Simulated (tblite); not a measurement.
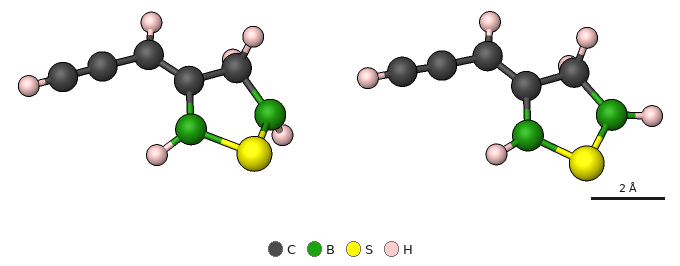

Two geometries of C5H6B2S, drawn at one scale. One is the start of a relaxation, the other its converged end. Style: ball-and-stick. Shown at a tilt.

The calculation used tblite 0.8.0, GFN2-xTB geometry optimisation, gas phase. 

Q: Which of the two is the end point?

A: The right one is the relaxed one. An H atom moves most after the best rigid fit: 1.15 Å. By element the largest moves are H 1.15 Å, S 0.63 Å, B 0.28 Å, C 0.18 Å. Near-neighbour distances that change, for instance: B–S 1.884 → 1.784 Å, B–C 1.580 → 1.542 Å, C–C 1.487 → 1.515 Å, C–C 1.427 → 1.403 Å. Bond angles that change, for instance: C–B–H 117.1° → 126.1°, B–S–B 85.9° → 94.1°, C–B–H 120.3° → 127.3°. Groups turn about B–S by about 30°. Over 87 geometry steps the energy falls by 82.3 kJ/mol. The run took 0.94 s on 1 thread of Arm Neoverse N1, on a shared host.
